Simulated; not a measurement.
Molecular dynamics, with input and output: BSi2N2H9 (part 1 of 2)

- system: BSi2N2H9
- method: RKS B3LYP-D4/def2-SVP

It belongs to a series of runs on one base structure; here: dynamics from the highest image of the converged band. Figures and captions count atoms from 1; the log counts them from 0 in places.

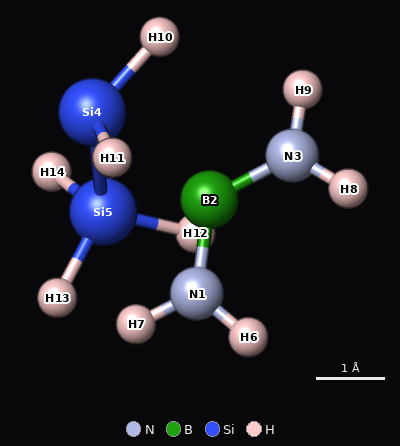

**Figure 1.** The starting structure (ball-and-stick view, seen at a tilt; atoms are numbered from 1 in the order of the input). Bond lengths as drawn: B–N 1.41 Å, H–N 1.01 to 1.02 Å, H–Si 1.49 to 1.52 Å and Si–Si 2.34 Å.

### Key numbers

- outcome: finished
- mean temperature over the second half: 613 K
- trajectory: 108 steps, 54 fs
- ensemble: nve
- temperature in the input: 100.0 K
- time step: 0.5 fs
- potential energy (last step): −19553.2776 eV
- mean-field energy (last step): −19552.7346 eV
- largest force (length of the vector) (last step): 2.730 eV/Å
- hardware: 2 threads of Intel Xeon @ 2.50GHz (Skylake/Cascade Lake), 12 GiB of memory available, shared host
- wall time: 13 min (CPU time 24 min)
- peak memory: 0.32 GiB

### Notes

So short a trajectory is not equilibrated.

### Input file
```yaml
crystal:
  periodic: [false, false, false]
  atoms:
    - { symbol: "N", position_ang: [-1.386926, 0.85204, -0.392039] }
    - { symbol: B, position_ang: [-0.664413, -0.359681, -0.466141] }
    - { symbol: "N", position_ang: [-0.541706, -1.121878, -1.642935] }
    - { symbol: Si, position_ang: [0.389669, -1.146809, 1.381887] }
    - { symbol: Si, position_ang: [1.446, 0.92786, 1.1504] }
    - { symbol: H, position_ang: [-1.762018, 1.322694, -1.208152] }
    - { symbol: H, position_ang: [-1.554209, 1.351934, 0.470604] }
    - { symbol: H, position_ang: [-0.994953, -0.865535, -2.51427] }
    - { symbol: H, position_ang: [0.049747, -1.937257, -1.711552] }
    - { symbol: H, position_ang: [0.999071, -2.176902, 0.478677] }
    - { symbol: H, position_ang: [-1.082895, -1.104528, 1.001392] }
    - { symbol: H, position_ang: [1.862103, 1.347085, -0.222493] }
    - { symbol: H, position_ang: [0.539643, 1.971858, 1.71713] }
    - { symbol: H, position_ang: [2.687984, 0.909818, 1.986293] }
basis:
  gaussian: { orbitals: def2-SVP }
hamiltonian:
  xc: b3lyp
  dispersion: d4
md:
  timestep: 0.5
  n_steps: 108
  ensemble: nve
  temperature: 100.0
  initial_velocities: maxwell_boltzmann
  seed: 7538
```

Command:
```bash
dft run input.yaml --threads 2 --pin off --max-ram 3072MiB --backend cpu --events-out ev --progress --plain --runs-dir out
```

### Log
```
Engine: dft, x86_64-unknown-linux-gnu
Functional definition: B3LYP
  parameter a0 = 0.2
  parameter ax = 0.72
  parameter ac = 0.81
  exchange = (1 - a0 - ax)*slater_x + ax*b88_x + a0*exact_x
  correlation = (1 - ac)*vwn_rpa_c + ac*lyp_c
1333 factors; integrals over basis functions are off by at most 2.8e-4 eV
mean field evaluation 1: about -19541.3788 eV, gradient 7.1e1 eV
mean field evaluation 2: about -19524.5721 eV, gradient 1.1e2 eV
mean field evaluation 4: about -19551.7798 eV, gradient 7.8e0 eV
mean field evaluation 8: about -19551.9789 eV, gradient 3.9e-1 eV
mean field evaluation 16: about -19551.9793 eV, gradient 1.6e-5 eV
mean field -19551.97934156 eV, -718.5219879946 hartree, gradient 1.7e-5 eV, S^2 0.000000; 0 other end points of the search recorded, 0 dependent functions left out
the calculation of the forces begins
reference -19551.97964407 eV, -718.5219991119 hartree; 28, 28 occupied and 95, 95 virtual orbitals, 1333 factors
md step     0: t =     0.00 fs  T =   100.0 K  F+E_penalty+E_count = -19552.53437110 eV  E_kin = 0.155112 eV  conserved = -19552.37925910 eV  (28 SCF iters)
these checks for a lower state are left out or cut short: starts, cluster_reference, orbital_swaps, neighbouring_geometries, increment
1333 factors; integrals over basis functions are off by at most 2.8e-4 eV
mean field -19551.97375369 eV, -718.5217826443 hartree, gradient 2.3e-5 eV, S^2 0.000000; 0 other end points of the search recorded, 0 dependent functions left out
the calculation of the forces begins
reference -19551.97405586 eV, -718.5217937488 hartree; 28, 28 occupied and 95, 95 virtual orbitals, 1333 factors
md step     1: t =     0.50 fs  T =    96.8 K  F+E_penalty+E_count = -19552.52923583 eV  E_kin = 0.150090 eV  conserved = -19552.37914551 eV  (30 SCF iters, 3 dispersion substeps)
[... from here on the SCF iterations and repeated set-up lines of each step are left out, up to the last step ...]
md step     2: t =     1.00 fs  T =    88.1 K  F+E_penalty+E_count = -19552.51550138 eV  E_kin = 0.136651 eV  conserved = -19552.37885058 eV  (30 SCF iters, 3 dispersion substeps)
md step     3: t =     1.50 fs  T =    76.9 K  F+E_penalty+E_count = -19552.49774243 eV  E_kin = 0.119247 eV  conserved = -19552.37849498 eV  (30 SCF iters, 3 dispersion substeps)
md step     4: t =     2.00 fs  T =    66.6 K  F+E_penalty+E_count = -19552.48146819 eV  E_kin = 0.103240 eV  conserved = -19552.37822798 eV  (24 SCF iters, 3 dispersion substeps)
md step     5: t =     2.50 fs  T =    59.7 K  F+E_penalty+E_count = -19552.47082550 eV  E_kin = 0.092672 eV  conserved = -19552.37815391 eV  (23 SCF iters, 3 dispersion substeps)
md step     6: t =     3.00 fs  T =    57.2 K  F+E_penalty+E_count = -19552.46699424 eV  E_kin = 0.088715 eV  conserved = -19552.37827954 eV  (24 SCF iters, 3 dispersion substeps)
md step     7: t =     3.50 fs  T =    57.7 K  F+E_penalty+E_count = -19552.46806425 eV  E_kin = 0.089545 eV  conserved = -19552.37851937 eV  (23 SCF iters, 3 dispersion substeps)
md step     8: t =     4.00 fs  T =    59.0 K  F+E_penalty+E_count = -19552.47033678 eV  E_kin = 0.091589 eV  conserved = -19552.37874740 eV  (30 SCF iters, 3 dispersion substeps)
md step     9: t =     4.50 fs  T =    58.9 K  F+E_penalty+E_count = -19552.47025754 eV  E_kin = 0.091396 eV  conserved = -19552.37886176 eV  (30 SCF iters, 3 dispersion substeps)
md step    10: t =     5.00 fs  T =    56.2 K  F+E_penalty+E_count = -19552.46601851 eV  E_kin = 0.087197 eV  conserved = -19552.37882164 eV  (30 SCF iters, 3 dispersion substeps)
md step    11: t =     5.50 fs  T =    51.3 K  F+E_penalty+E_count = -19552.45823201 eV  E_kin = 0.079581 eV  conserved = -19552.37865094 eV  (31 SCF iters, 3 dispersion substeps)
md step    12: t =     6.00 fs  T =    45.9 K  F+E_penalty+E_count = -19552.44955727 eV  E_kin = 0.071130 eV  conserved = -19552.37842690 eV  (24 SCF iters, 3 dispersion substeps)
md step    13: t =     6.50 fs  T =    42.1 K  F+E_penalty+E_count = -19552.44348134 eV  E_kin = 0.065229 eV  conserved = -19552.37825220 eV  (24 SCF iters, 3 dispersion substeps)
md step    14: t =     7.00 fs  T =    41.6 K  F+E_penalty+E_count = -19552.44271020 eV  E_kin = 0.064496 eV  conserved = -19552.37821430 eV  (24 SCF iters, 3 dispersion substeps)
md step    15: t =     7.50 fs  T =    44.8 K  F+E_penalty+E_count = -19552.44781261 eV  E_kin = 0.069469 eV  conserved = -19552.37834334 eV  (25 SCF iters, 3 dispersion substeps)
md step    16: t =     8.00 fs  T =    50.4 K  F+E_penalty+E_count = -19552.45675682 eV  E_kin = 0.078163 eV  conserved = -19552.37859370 eV  (25 SCF iters, 3 dispersion substeps)
md step    17: t =     8.50 fs  T =    55.9 K  F+E_penalty+E_count = -19552.46562957 eV  E_kin = 0.086768 eV  conserved = -19552.37886176 eV  (32 SCF iters, 3 dispersion substeps)
md step    18: t =     9.00 fs  T =    58.8 K  F+E_penalty+E_count = -19552.47026218 eV  E_kin = 0.091234 eV  conserved = -19552.37902813 eV  (30 SCF iters, 3 dispersion substeps)
md step    19: t =     9.50 fs  T =    57.4 K  F+E_penalty+E_count = -19552.46806430 eV  E_kin = 0.089049 eV  conserved = -19552.37901549 eV  (30 SCF iters, 3 dispersion substeps)
md step    20: t =    10.00 fs  T =    51.8 K  F+E_penalty+E_count = -19552.45924136 eV  E_kin = 0.080423 eV  conserved = -19552.37881839 eV  (29 SCF iters, 3 dispersion substeps)
md step    21: t =    10.50 fs  T =    44.1 K  F+E_penalty+E_count = -19552.44685676 eV  E_kin = 0.068342 eV  conserved = -19552.37851524 eV  (30 SCF iters, 3 dispersion substeps)
md step    22: t =    11.00 fs  T =    37.0 K  F+E_penalty+E_count = -19552.43561076 eV  E_kin = 0.057373 eV  conserved = -19552.37823773 eV  (24 SCF iters, 3 dispersion substeps)
md step    23: t =    11.50 fs  T =    33.3 K  F+E_penalty+E_count = -19552.42980082 eV  E_kin = 0.051690 eV  conserved = -19552.37811123 eV  (23 SCF iters, 3 dispersion substeps)
md step    24: t =    12.00 fs  T =    34.3 K  F+E_penalty+E_count = -19552.43139478 eV  E_kin = 0.053205 eV  conserved = -19552.37818989 eV  (23 SCF iters, 3 dispersion substeps)
md step    25: t =    12.50 fs  T =    39.2 K  F+E_penalty+E_count = -19552.43919742 eV  E_kin = 0.060769 eV  conserved = -19552.37842862 eV  (24 SCF iters, 3 dispersion substeps)
md step    26: t =    13.00 fs  T =    45.7 K  F+E_penalty+E_count = -19552.44952355 eV  E_kin = 0.070810 eV  conserved = -19552.37871342 eV  (23 SCF iters, 3 dispersion substeps)
md step    27: t =    13.50 fs  T =    50.9 K  F+E_penalty+E_count = -19552.45794692 eV  E_kin = 0.079026 eV  conserved = -19552.37892083 eV  (30 SCF iters, 3 dispersion substeps)
md step    28: t =    14.00 fs  T =    53.0 K  F+E_penalty+E_count = -19552.46121124 eV  E_kin = 0.082237 eV  conserved = -19552.37897388 eV  (30 SCF iters, 3 dispersion substeps)
md step    29: t =    14.50 fs  T =    51.3 K  F+E_penalty+E_count = -19552.45847180 eV  E_kin = 0.079612 eV  conserved = -19552.37885951 eV  (30 SCF iters, 3 dispersion substeps)
md step    30: t =    15.00 fs  T =    47.0 K  F+E_penalty+E_count = -19552.45150748 eV  E_kin = 0.072879 eV  conserved = -19552.37862878 eV  (30 SCF iters, 3 dispersion substeps)
md step    31: t =    15.50 fs  T =    42.3 K  F+E_penalty+E_count = -19552.44392493 eV  E_kin = 0.065548 eV  conserved = -19552.37837643 eV  (24 SCF iters, 3 dispersion substeps)
md step    32: t =    16.00 fs  T =    39.6 K  F+E_penalty+E_count = -19552.43967272 eV  E_kin = 0.061467 eV  conserved = -19552.37820617 eV  (23 SCF iters, 3 dispersion substeps)
md step    33: t =    16.50 fs  T =    40.8 K  F+E_penalty+E_count = -19552.44140909 eV  E_kin = 0.063218 eV  conserved = -19552.37819088 eV  (23 SCF iters, 3 dispersion substeps)
md step    34: t =    17.00 fs  T =    45.8 K  F+E_penalty+E_count = -19552.44938288 eV  E_kin = 0.071049 eV  conserved = -19552.37833430 eV  (25 SCF iters, 3 dispersion substeps)
md step    35: t =    17.50 fs  T =    53.4 K  F+E_penalty+E_count = -19552.46137360 eV  E_kin = 0.082805 eV  conserved = -19552.37856835 eV  (25 SCF iters, 3 dispersion substeps)
md step    36: t =    18.00 fs  T =    61.2 K  F+E_penalty+E_count = -19552.47375145 eV  E_kin = 0.094968 eV  conserved = -19552.37878346 eV  (30 SCF iters, 3 dispersion substeps)
md step    37: t =    18.50 fs  T =    67.2 K  F+E_penalty+E_count = -19552.48317788 eV  E_kin = 0.104298 eV  conserved = -19552.37887950 eV  (30 SCF iters, 3 dispersion substeps)
md step    38: t =    19.00 fs  T =    70.5 K  F+E_penalty+E_count = -19552.48816054 eV  E_kin = 0.109350 eV  conserved = -19552.37881083 eV  (31 SCF iters, 3 dispersion substeps)
md step    39: t =    19.50 fs  T =    71.7 K  F+E_penalty+E_count = -19552.48975838 eV  E_kin = 0.111151 eV  conserved = -19552.37860763 eV  (30 SCF iters, 3 dispersion substeps)
md step    40: t =    20.00 fs  T =    72.7 K  F+E_penalty+E_count = -19552.49110055 eV  E_kin = 0.112733 eV  conserved = -19552.37836785 eV  (30 SCF iters, 3 dispersion substeps)
md step    41: t =    20.50 fs  T =    75.9 K  F+E_penalty+E_count = -19552.49587921 eV  E_kin = 0.117668 eV  conserved = -19552.37821128 eV  (25 SCF iters, 3 dispersion substeps)
md step    42: t =    21.00 fs  T =    82.7 K  F+E_penalty+E_count = -19552.50650067 eV  E_kin = 0.128281 eV  conserved = -19552.37822016 eV  (30 SCF iters, 3 dispersion substeps)
md step    43: t =    21.50 fs  T =    93.1 K  F+E_penalty+E_count = -19552.52282150 eV  E_kin = 0.144427 eV  conserved = -19552.37839417 eV  (31 SCF iters, 3 dispersion substeps)
md step    44: t =    22.00 fs  T =   105.4 K  F+E_penalty+E_count = -19552.54215014 eV  E_kin = 0.163499 eV  conserved = -19552.37865105 eV  (31 SCF iters, 3 dispersion substeps)
md step    45: t =    22.50 fs  T =   117.1 K  F+E_penalty+E_count = -19552.56050124 eV  E_kin = 0.181629 eV  conserved = -19552.37887272 eV  (30 SCF iters, 3 dispersion substeps)
md step    46: t =    23.00 fs  T =   126.0 K  F+E_penalty+E_count = -19552.57442221 eV  E_kin = 0.195461 eV  conserved = -19552.37896123 eV  (29 SCF iters, 3 dispersion substeps)
md step    47: t =    23.50 fs  T =   131.3 K  F+E_penalty+E_count = -19552.58253010 eV  E_kin = 0.203654 eV  conserved = -19552.37887588 eV  (30 SCF iters, 3 dispersion substeps)
md step    48: t =    24.00 fs  T =   133.8 K  F+E_penalty+E_count = -19552.58617692 eV  E_kin = 0.207538 eV  conserved = -19552.37863905 eV  (30 SCF iters, 3 dispersion substeps)
md step    49: t =    24.50 fs  T =   135.9 K  F+E_penalty+E_count = -19552.58909848 eV  E_kin = 0.210770 eV  conserved = -19552.37832832 eV  (29 SCF iters, 3 dispersion substeps)
md step    50: t =    25.00 fs  T =   140.6 K  F+E_penalty+E_count = -19552.59620025 eV  E_kin = 0.218151 eV  conserved = -19552.37804949 eV  (29 SCF iters, 3 dispersion substeps)
md step    51: t =    25.50 fs  T =   150.8 K  F+E_penalty+E_count = -19552.61188234 eV  E_kin = 0.233978 eV  conserved = -19552.37790418 eV  (24 SCF iters, 3 dispersion substeps)
md step    52: t =    26.00 fs  T =   168.0 K  F+E_penalty+E_count = -19552.63847050 eV  E_kin = 0.260527 eV  conserved = -19552.37794361 eV  (24 SCF iters, 3 dispersion substeps)
md step    53: t =    26.50 fs  T =   191.6 K  F+E_penalty+E_count = -19552.67541397 eV  E_kin = 0.297267 eV  conserved = -19552.37814659 eV  (30 SCF iters, 3 dispersion substeps)
md step    54: t =    27.00 fs  T =   220.0 K  F+E_penalty+E_count = -19552.71963459 eV  E_kin = 0.341211 eV  conserved = -19552.37842330 eV  (30 SCF iters, 3 dispersion substeps)
md step    55: t =    27.50 fs  T =   250.3 K  F+E_penalty+E_count = -19552.76692224 eV  E_kin = 0.388266 eV  conserved = -19552.37865607 eV  (30 SCF iters, 3 dispersion substeps)
md step    56: t =    28.00 fs  T =   280.4 K  F+E_penalty+E_count = -19552.81375853 eV  E_kin = 0.435005 eV  conserved = -19552.37875364 eV  (30 SCF iters, 3 dispersion substeps)
md step    57: t =    28.50 fs  T =   309.5 K  F+E_penalty+E_count = -19552.85875414 eV  E_kin = 0.480069 eV  conserved = -19552.37868563 eV  (29 SCF iters, 3 dispersion substeps)
md step    58: t =    29.00 fs  T =   338.2 K  F+E_penalty+E_count = -19552.90308734 eV  E_kin = 0.524584 eV  conserved = -19552.37850366 eV  (29 SCF iters, 3 dispersion substeps)
md step    59: t =    29.50 fs  T =   368.4 K  F+E_penalty+E_count = -19552.94970341 eV  E_kin = 0.571386 eV  conserved = -19552.37831708 eV  (30 SCF iters, 3 dispersion substeps)
md step    60: t =    30.00 fs  T =   401.9 K  F+E_penalty+E_count = -19553.00161720 eV  E_kin = 0.623374 eV  conserved = -19552.37824355 eV  (29 SCF iters, 3 dispersion substeps)
md step    61: t =    30.50 fs  T =   439.5 K  F+E_penalty+E_count = -19553.06011909 eV  E_kin = 0.681774 eV  conserved = -19552.37834485 eV  (30 SCF iters, 3 dispersion substeps)
md step    62: t =    31.00 fs  T =   480.5 K  F+E_penalty+E_count = -19553.12383547 eV  E_kin = 0.745243 eV  conserved = -19552.37859275 eV  (29 SCF iters, 3 dispersion substeps)
md step    63: t =    31.50 fs  T =   522.4 K  F+E_penalty+E_count = -19553.18915336 eV  E_kin = 0.810266 eV  conserved = -19552.37888767 eV  (28 SCF iters, 3 dispersion substeps)
md step    64: t =    32.00 fs  T =   562.6 K  F+E_penalty+E_count = -19553.25174011 eV  E_kin = 0.872625 eV  conserved = -19552.37911489 eV  (29 SCF iters, 3 dispersion substeps)
md step    65: t =    32.50 fs  T =   599.0 K  F+E_penalty+E_count = -19553.30832350 eV  E_kin = 0.929126 eV  conserved = -19552.37919741 eV  (30 SCF iters, 3 dispersion substeps)
md step    66: t =    33.00 fs  T =   631.0 K  F+E_penalty+E_count = -19553.35790607 eV  E_kin = 0.978784 eV  conserved = -19552.37912199 eV  (29 SCF iters, 3 dispersion substeps)
md step    67: t =    33.50 fs  T =   659.6 K  F+E_penalty+E_count = -19553.40199175 eV  E_kin = 1.023056 eV  conserved = -19552.37893601 eV  (29 SCF iters, 3 dispersion substeps)
md step    68: t =    34.00 fs  T =   686.7 K  F+E_penalty+E_count = -19553.44384153 eV  E_kin = 1.065111 eV  conserved = -19552.37873078 eV  (30 SCF iters, 3 dispersion substeps)
md step    69: t =    34.50 fs  T =   714.6 K  F+E_penalty+E_count = -19553.48703573 eV  E_kin = 1.108424 eV  conserved = -19552.37861154 eV  (29 SCF iters, 3 dispersion substeps)
md step    70: t =    35.00 fs  T =   744.7 K  F+E_penalty+E_count = -19553.53381169 eV  E_kin = 1.155151 eV  conserved = -19552.37866032 eV  (29 SCF iters, 3 dispersion substeps)
md step    71: t =    35.50 fs  T =   776.8 K  F+E_penalty+E_count = -19553.58378829 eV  E_kin = 1.204892 eV  conserved = -19552.37889592 eV  (29 SCF iters, 3 dispersion substeps)
md step    72: t =    36.00 fs  T =   808.7 K  F+E_penalty+E_count = -19553.63368233 eV  E_kin = 1.254425 eV  conserved = -19552.37925719 eV  (29 SCF iters, 3 dispersion substeps)
md step    73: t =    36.50 fs  T =   837.2 K  F+E_penalty+E_count = -19553.67826369 eV  E_kin = 1.298641 eV  conserved = -19552.37962303 eV  (29 SCF iters, 3 dispersion substeps)
md step    74: t =    37.00 fs  T =   859.0 K  F+E_penalty+E_count = -19553.71222948 eV  E_kin = 1.332366 eV  conserved = -19552.37986380 eV  (29 SCF iters, 3 dispersion substeps)
md step    75: t =    37.50 fs  T =   871.8 K  F+E_penalty+E_count = -19553.73221097 eV  E_kin = 1.352314 eV  conserved = -19552.37989699 eV  (29 SCF iters, 3 dispersion substeps)
md step    76: t =    38.00 fs  T =   875.7 K  F+E_penalty+E_count = -19553.73804308 eV  E_kin = 1.358318 eV  conserved = -19552.37972472 eV  (29 SCF iters, 3 dispersion substeps)
md step    77: t =    38.50 fs  T =   872.5 K  F+E_penalty+E_count = -19553.73271914 eV  E_kin = 1.353284 eV  conserved = -19552.37943517 eV  (29 SCF iters, 3 dispersion substeps)
md step    78: t =    39.00 fs  T =   865.1 K  F+E_penalty+E_count = -19553.72099826 eV  E_kin = 1.341831 eV  conserved = -19552.37916773 eV  (29 SCF iters, 3 dispersion substeps)
md step    79: t =    39.50 fs  T =   856.3 K  F+E_penalty+E_count = -19553.70724553 eV  E_kin = 1.328200 eV  conserved = -19552.37904587 eV  (29 SCF iters, 3 dispersion substeps)
md step    80: t =    40.00 fs  T =   847.4 K  F+E_penalty+E_count = -19553.69354496 eV  E_kin = 1.314434 eV  conserved = -19552.37911056 eV  (29 SCF iters, 3 dispersion substeps)
md step    81: t =    40.50 fs  T =   837.9 K  F+E_penalty+E_count = -19553.67905427 eV  E_kin = 1.299749 eV  conserved = -19552.37930497 eV  (29 SCF iters, 3 dispersion substeps)
md step    82: t =    41.00 fs  T =   826.1 K  F+E_penalty+E_count = -19553.66086627 eV  E_kin = 1.281354 eV  conserved = -19552.37951181 eV  (29 SCF iters, 3 dispersion substeps)
md step    83: t =    41.50 fs  T =   809.9 K  F+E_penalty+E_count = -19553.63580629 eV  E_kin = 1.256186 eV  conserved = -19552.37962014 eV  (26 SCF iters, 3 dispersion substeps)
md step    84: t =    42.00 fs  T =   788.2 K  F+E_penalty+E_count = -19553.60217597 eV  E_kin = 1.222605 eV  conserved = -19552.37957094 eV  (29 SCF iters, 3 dispersion substeps)
md step    85: t =    42.50 fs  T =   761.6 K  F+E_penalty+E_count = -19553.56070360 eV  E_kin = 1.181332 eV  conserved = -19552.37937116 eV  (29 SCF iters, 3 dispersion substeps)
```
